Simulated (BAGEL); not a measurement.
**C4H12N+ (SMILES C[N+](C)(C)C): a chain of runs**

We compute a single-point energy (HF/6-31G*), then the energy (NEVPT2(2,2)/6-31G*) of C4H12N+. 

Program for the calculation: BAGEL 1.2.2.

1 further run of the same task is left out (set aside as unsound or not needed).

## (1) The system as given

C4H12N+: 17 atoms, total charge +1, spin state singlet. SMILES: `C[N+](C)(C)C`. The C5–H16 distance was set to 2.068 Å, away from the relaxed value. At this shape a bond of the SMILES string is far longer than usual.

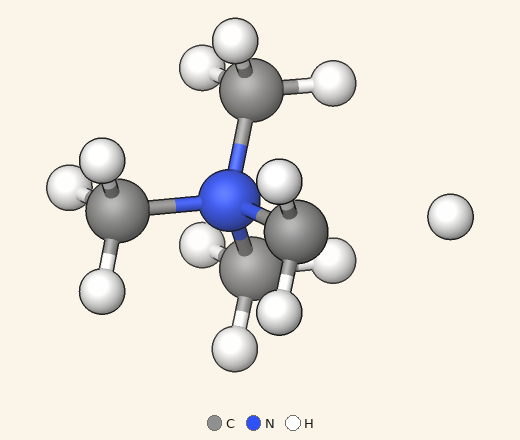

The structure, seen from a chosen angle (carbon grey, nitrogen blue, hydrogen white).

## (2) The energy at HF/6-31G(d) (density fitting with svp-jkfit, spherical functions) (run 1)

Input file calc.json:

```json
{ "bagel": [

{
  "title": "molecule",
  "basis": "6-31gs.json",
  "df_basis": "svp-jkfit",
  "angstrom": "false",
  "geometry": [
    { "atom": "C", "xyz": [  1.22902307,  1.56467811, -1.97006972 ] },
    { "atom": "N", "xyz": [  1.67131347,  0.51799661,  0.60541912 ] },
    { "atom": "C", "xyz": [  4.22316183,  1.29193394,  1.50732870 ] },
    { "atom": "C", "xyz": [  1.52019207, -2.29151591,  0.51520359 ] },
    { "atom": "C", "xyz": [ -0.28710420,  1.50689029,  2.36921389 ] },
    { "atom": "H", "xyz": [  1.34452313,  3.61690179, -1.88624147 ] },
    { "atom": "H", "xyz": [  2.66684009,  0.83112423, -3.24546478 ] },
    { "atom": "H", "xyz": [ -0.63925466,  0.99135410, -2.61259550 ] },
    { "atom": "H", "xyz": [  4.53020453,  0.51788322,  3.38845658 ] },
    { "atom": "H", "xyz": [  4.31558834,  3.34612293,  1.56868811 ] },
    { "atom": "H", "xyz": [  5.64092886,  0.56293429,  0.20712154 ] },
    { "atom": "H", "xyz": [  1.84392105, -3.03911047,  2.40419272 ] },
    { "atom": "H", "xyz": [  2.95797130, -2.99691288, -0.77600847 ] },
    { "atom": "H", "xyz": [ -0.34897383, -2.83925303, -0.14684306 ] },
    { "atom": "H", "xyz": [  0.05170480,  0.73386002,  4.24529620 ] },
    { "atom": "H", "xyz": [ -3.81537594,  0.41335869,  1.09112786 ] },
    { "atom": "H", "xyz": [ -0.16361060,  3.55969978,  2.42188056 ] }
  ]
},
{
  "title": "hf",
  "charge": 1
},
{
  "title": "print",
  "file": "orbitals.molden",
  "orbitals": "true"
}

]}
```

The basis set 6-31G* is read from a file made from the Basis Set Exchange's data (not shown).

Run with:

```sh
$ BAGEL_NUM_THREADS=1 BAGEL calc.json > calc.out
```

Log:

```text
* using 1 threads per process

  ===============================================================
  ===============================================================

  *** Geometry ***

  { "atom" : "C", "xyz" : [      1.229023,      1.564678,     -1.970070 ] },
  { "atom" : "N", "xyz" : [      1.671313,      0.517997,      0.605419 ] },
  { "atom" : "C", "xyz" : [      4.223162,      1.291934,      1.507329 ] },
  { "atom" : "C", "xyz" : [      1.520192,     -2.291516,      0.515204 ] },
  { "atom" : "C", "xyz" : [     -0.287104,      1.506890,      2.369214 ] },
  { "atom" : "H", "xyz" : [      1.344523,      3.616902,     -1.886241 ] },
  { "atom" : "H", "xyz" : [      2.666840,      0.831124,     -3.245465 ] },
  { "atom" : "H", "xyz" : [     -0.639255,      0.991354,     -2.612595 ] },
  { "atom" : "H", "xyz" : [      4.530205,      0.517883,      3.388457 ] },
  { "atom" : "H", "xyz" : [      4.315588,      3.346123,      1.568688 ] },
  { "atom" : "H", "xyz" : [      5.640929,      0.562934,      0.207122 ] },
  { "atom" : "H", "xyz" : [      1.843921,     -3.039110,      2.404193 ] },
  { "atom" : "H", "xyz" : [      2.957971,     -2.996913,     -0.776008 ] },
  { "atom" : "H", "xyz" : [     -0.348974,     -2.839253,     -0.146843 ] },
  { "atom" : "H", "xyz" : [      0.051705,      0.733860,      4.245296 ] },
  { "atom" : "H", "xyz" : [     -3.815376,      0.413359,      1.091128 ] },
  { "atom" : "H", "xyz" : [     -0.163611,      3.559700,      2.421881 ] },

  Number of auxiliary basis functions:      593

  Since a DF basis is specified, we compute 2- and 3-index integrals:
    o Being stored without compression. Storage requirement is 0.042 GB

  Number of basis functions:       94
  Number of electrons      :       43

    * METHOD: MOLECULE                             0.35

  *** RHF ***

  === Nuclear Repulsion ===
   212.3697031253

      * DIIS with orbital gradients will be used.

  === RHF iteration (6-31gs.json) ===
      0       -212.39414212          0.01225264           0.08
      1       -212.50199863          0.00320441           0.08
      2       -212.50969968          0.00147380           0.08
      3       -212.51124170          0.00025889           0.08
      4       -212.51129600          0.00008451           0.08
      5       -212.51130660          0.00002101           0.08
      6       -212.51130732          0.00000769           0.08
      7       -212.51130739          0.00000307           0.08
      8       -212.51130740          0.00000038           0.08
      9       -212.51130740          0.00000015           0.08
     10       -212.51130740          0.00000005           0.08
     11       -212.51130740          0.00000001           0.08
    * SCF iteration converged.

    * Permanent dipole moment:
           (   -0.174295,    -0.034496,    -0.032938) a.u.

    * METHOD: HF                                   1.13

    * METHOD: PRINT                                0.02

  ===============================================================
```

Run time: 1.6 s. Hardware: 1 thread of Arm Neoverse V2, shared host; peak memory 0.16 GiB.

## (3) A single-point energy at NEVPT2(2,2)/6-31G(d) (density fitting with svp-jkfit, spherical functions) (run 2)

Input file calc.json:

```json
{ "bagel" : [

{
  "title" : "molecule",
  "basis" : "6-31gs.json",
  "df_basis" : "svp-jkfit",
  "geometry" : [
    { "atom" : "C", "xyz" : [     1.22902307,     1.56467811,    -1.97006972 ] },
    { "atom" : "N", "xyz" : [     1.67131347,     0.51799661,     0.60541912 ] },
    { "atom" : "C", "xyz" : [     4.22316183,     1.29193394,     1.50732870 ] },
    { "atom" : "C", "xyz" : [     1.52019207,    -2.29151591,     0.51520359 ] },
    { "atom" : "C", "xyz" : [    -0.28710420,     1.50689029,     2.36921389 ] },
    { "atom" : "H", "xyz" : [     1.34452313,     3.61690179,    -1.88624147 ] },
    { "atom" : "H", "xyz" : [     2.66684009,     0.83112423,    -3.24546478 ] },
    { "atom" : "H", "xyz" : [    -0.63925466,     0.99135410,    -2.61259550 ] },
    { "atom" : "H", "xyz" : [     4.53020453,     0.51788322,     3.38845658 ] },
    { "atom" : "H", "xyz" : [     4.31558834,     3.34612293,     1.56868811 ] },
    { "atom" : "H", "xyz" : [     5.64092886,     0.56293429,     0.20712154 ] },
    { "atom" : "H", "xyz" : [     1.84392105,    -3.03911047,     2.40419272 ] },
    { "atom" : "H", "xyz" : [     2.95797130,    -2.99691288,    -0.77600847 ] },
    { "atom" : "H", "xyz" : [    -0.34897383,    -2.83925303,    -0.14684306 ] },
    { "atom" : "H", "xyz" : [     0.05170480,     0.73386002,     4.24529620 ] },
    { "atom" : "H", "xyz" : [    -3.81537594,     0.41335869,     1.09112786 ] },
    { "atom" : "H", "xyz" : [    -0.16361060,     3.55969978,     2.42188056 ] }
  ]
},

{
  "title" : "hf",
  "charge" : 1
},

{
  "title" : "nevpt2",
  "nstate" : 1,
  "nact" : 2,
  "nclosed" : 20,
  "charge" : 1,
  "nspin" : 0,
  "active" : [21, 22],
  "maxiter" : 200,
  "natocc" : true,
  "ncore" : 5
},

{
  "title" : "print",
  "file" : "orbitals.molden",
  "orbitals" : true
}

]}
```

The basis set 6-31G* is read from a file made from the Basis Set Exchange's data (not shown).

Run with:

```sh
$ BAGEL_NUM_THREADS=1 BAGEL calc.json > calc.out
```

Log:

```text
* using 1 threads per process

  ===============================================================
  ===============================================================

  *** Geometry ***

  { "atom" : "C", "xyz" : [      1.229023,      1.564678,     -1.970070 ] },
  { "atom" : "N", "xyz" : [      1.671313,      0.517997,      0.605419 ] },
  { "atom" : "C", "xyz" : [      4.223162,      1.291934,      1.507329 ] },
  { "atom" : "C", "xyz" : [      1.520192,     -2.291516,      0.515204 ] },
  { "atom" : "C", "xyz" : [     -0.287104,      1.506890,      2.369214 ] },
  { "atom" : "H", "xyz" : [      1.344523,      3.616902,     -1.886241 ] },
  { "atom" : "H", "xyz" : [      2.666840,      0.831124,     -3.245465 ] },
  { "atom" : "H", "xyz" : [     -0.639255,      0.991354,     -2.612595 ] },
  { "atom" : "H", "xyz" : [      4.530205,      0.517883,      3.388457 ] },
  { "atom" : "H", "xyz" : [      4.315588,      3.346123,      1.568688 ] },
  { "atom" : "H", "xyz" : [      5.640929,      0.562934,      0.207122 ] },
  { "atom" : "H", "xyz" : [      1.843921,     -3.039110,      2.404193 ] },
  { "atom" : "H", "xyz" : [      2.957971,     -2.996913,     -0.776008 ] },
  { "atom" : "H", "xyz" : [     -0.348974,     -2.839253,     -0.146843 ] },
  { "atom" : "H", "xyz" : [      0.051705,      0.733860,      4.245296 ] },
  { "atom" : "H", "xyz" : [     -3.815376,      0.413359,      1.091128 ] },
  { "atom" : "H", "xyz" : [     -0.163611,      3.559700,      2.421881 ] },

  Number of auxiliary basis functions:      593

  Since a DF basis is specified, we compute 2- and 3-index integrals:
    o Being stored without compression. Storage requirement is 0.042 GB

  Number of basis functions:       94
  Number of electrons      :       43

    * METHOD: MOLECULE                             0.35

  *** RHF ***

  === Nuclear Repulsion ===
   212.3697031253

      * DIIS with orbital gradients will be used.

  === RHF iteration (6-31gs.json) ===
      0       -212.39414212          0.01225264           0.08
      1       -212.50199863          0.00320441           0.08
      2       -212.50969968          0.00147380           0.08
      3       -212.51124170          0.00025889           0.08
      4       -212.51129600          0.00008451           0.08
      5       -212.51130660          0.00002101           0.08
      6       -212.51130732          0.00000769           0.08
      7       -212.51130739          0.00000307           0.08
      8       -212.51130740          0.00000038           0.08
      9       -212.51130740          0.00000015           0.08
     10       -212.51130740          0.00000005           0.08
     11       -212.51130740          0.00000001           0.08
    * SCF iteration converged.

    * Permanent dipole moment:
           (   -0.174295,    -0.034496,    -0.032938) a.u.

    * METHOD: HF                                   1.13

    * freezing 5 orbitals
  ---------------------------
      CASSCF calculation
  ---------------------------

    ==== Active orbitals : =====
         Orbital 21
         Orbital 22
    ============================

    * nstate   :      1
    * nclosed  :     20
    * nact     :      2
    * nvirt    :     72
  === CASSCF iteration (6-31gs.json) ===

    * Using the second-order algorithm

      0  0      -212.55455918     3.60e-03      0.03

      1  0      -212.57325966     6.57e-04      0.40

      2  0      -212.57362819     1.34e-04      0.40

      3  0      -212.57363482     2.38e-05      0.40

      4  0      -212.57363499     4.65e-06      0.41

      5  0      -212.57363500     9.68e-07      0.40

      6  0      -212.57363500     2.06e-07      0.40

      7  0      -212.57363500     4.41e-08      0.38

      8  0      -212.57363500     9.47e-09      0.33

    * Second-order optimization converged. *

     guess   0:   closed 1.                   open ..

  === FCI iteration ===

      0  0      -212.50707725     8.91e-02      0.00
      1  0      -212.57335483     5.53e-03      0.00
      2  0 *    -212.57363500     1.14e-15      0.00

     * ci vector, state   0, <S^2> = 0.0000
       2.     0.9366874306
       .2    -0.3501666138

  === DF-NEVPT2 calculation ===

    * 3-index integral transformation done
    * assembly done

      NEVPT2 correlation energy:   -0.6613458848      0.29

          (+0)     -0.6156946832
          (+0)'    -0.0113331477
          (+1)     -0.0077912724
          (+1)'    -0.0000000000
          (+2)     -0.0002017928
          (-1)     -0.0250614391
          (-1)'     0.0000000000
          (-2)     -0.0012635496

      NEVPT2 total energy:       -213.2349808802

    * METHOD: NEVPT2                               3.81

    * METHOD: PRINT                                0.02

  ===============================================================
```

Wall time 5.7 s (1 thread of Arm Neoverse V2, shared host); peak memory 0.16 GiB.

## (4) What came out

| quantity | value |
| --- | --- |
| run 1, HF/6-31G*: total energy | -212.51131 Eh |
| run 1, HF/6-31G*: HOMO energy | -15.27 eV |
| run 1, HF/6-31G*: LUMO energy | -3.31 eV |
| run 1, HF/6-31G*: HOMO–LUMO gap | 11.96 eV |
| run 2, NEVPT2(2,2)/6-31G*: total energy | -213.23498 Eh |
